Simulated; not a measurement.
# CH9NSi2···H2: what the fields show

The calculation's input:

```
crystal:
  periodic: [false, false, false]
  atoms:
    - {symbol: Si, position_ang: [-0.892795, 0.555976, -0.994754]}
    - {symbol: H, position_ang: [2.594185, -1.762352, 0.336545]}
    - {symbol: H, position_ang: [-0.778190, 0.475808, -2.476712]}
    - {symbol: H, position_ang: [-1.965546, 1.525528, -0.627069]}
    - {symbol: Si, position_ang: [-1.546112, -1.546638, -0.160658]}
    - {symbol: H, position_ang: [2.020921, -1.363935, 0.071487]}
    - {symbol: N, position_ang: [0.610825, 1.148876, -0.406488]}
    - {symbol: C, position_ang: [0.858193, 1.445366, 0.987291]}
    - {symbol: H, position_ang: [-2.915505, -1.901970, -0.630041]}
    - {symbol: H, position_ang: [-0.609435, -2.617864, -0.602507]}
    - {symbol: H, position_ang: [-1.559813, -1.541657, 1.330026]}
    - {symbol: H, position_ang: [1.442186, 0.954912, -0.940243]}
    - {symbol: H, position_ang: [1.200958, 0.580003, 1.569612]}
    - {symbol: H, position_ang: [1.602635, 2.239607, 1.091321]}
    - {symbol: H, position_ang: [-0.062408, 1.808242, 1.452288]}
basis:
  gaussian: {orbitals: def2-TZVPP}
hamiltonian: {xc: pbe0, dispersion: d4}
output: {orbitals: {seedname: orbitals}}
```

Command:

```sh
dft run in.yaml --threads 8 --pin off --events-out ev --progress --plain --max-ram 19148MiB
```

The product side of a reaction path; geometry: PBE0-D4/def2-TZVP.

Level of theory: RKS PBE0-D4/def2-TZVPP.

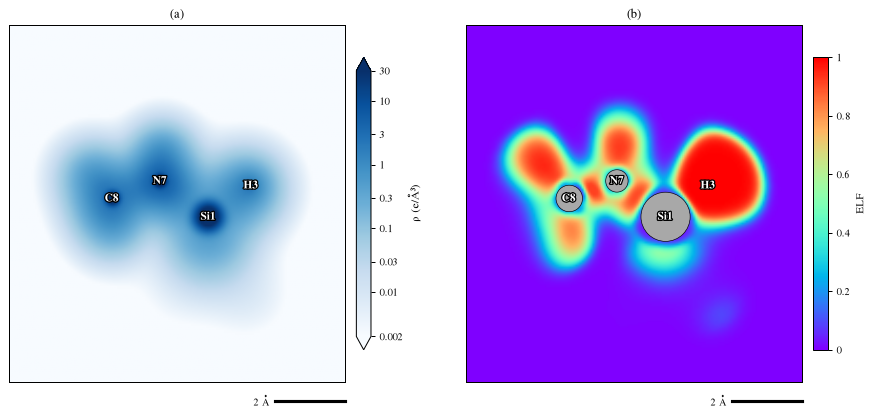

Figure 1. (a) electron density; (b) electron localisation function on the plane of atoms H3, Si1 and N7. Grey discs cover the atomic cores in the ELF map.

What do the fields say about this system?

Answer.
- The section cuts through Si, H, N and C sites.
- C–N (1.45 Å): the density is about 1.9 e/Å³ at the midpoint; the ELF peaks at about 0.90 between the atoms (a covalent bond).
- Si–N (1.72 Å): the density is about 1.1 e/Å³ at the midpoint; the ELF peaks at about 0.90 between the atoms (a polar covalent bond).

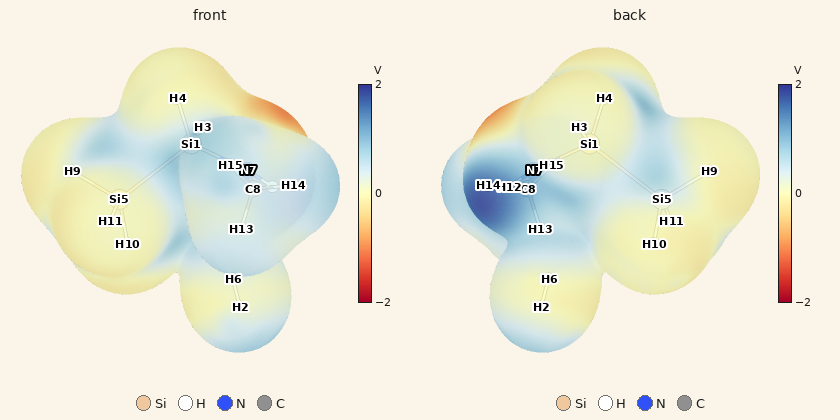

Figure 2. The electrostatic potential painted on the density surface at 0.002 e/bohr³, seen from the front and from behind; the colour scale runs from red (negative) to blue (positive).

Where is the surface potential most negative and most positive?

Answer. The most negative region (about −0.9 V) lies over N7, the most positive (about +1.8 V) over H12.

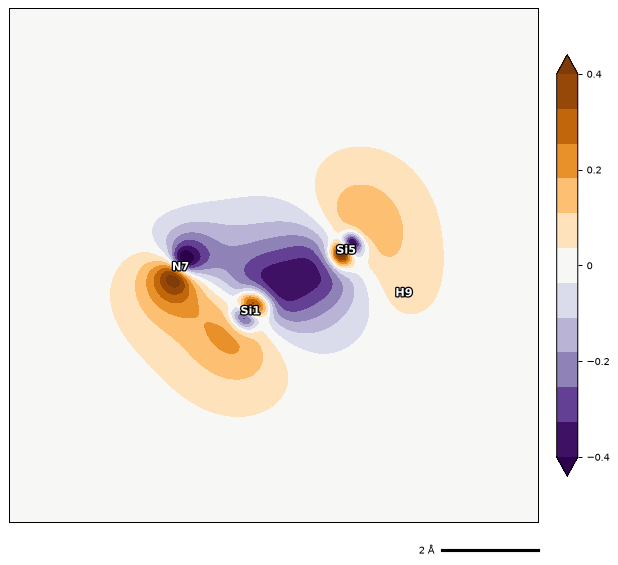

Figure 3. The HOMO−1 on the plane of atoms Si1, Si5 and H9 (values in Å⁻³ᐟ²; the overall sign is arbitrary).

Describe this orbital and give its energy.

Answer. By Hirshfeld shares it lies mainly on Si1 (about 30 %), Si5 (about 25 %) and N7 (about 15 %). Its energy is −8.61 eV.

Timing: the PBE0-D4/def2-TZVPP run behind this (15 atoms in its input) took 2.4 s of wall time on 8 threads of Arm Neoverse V1. The host was shared with other jobs. The program was a development build.
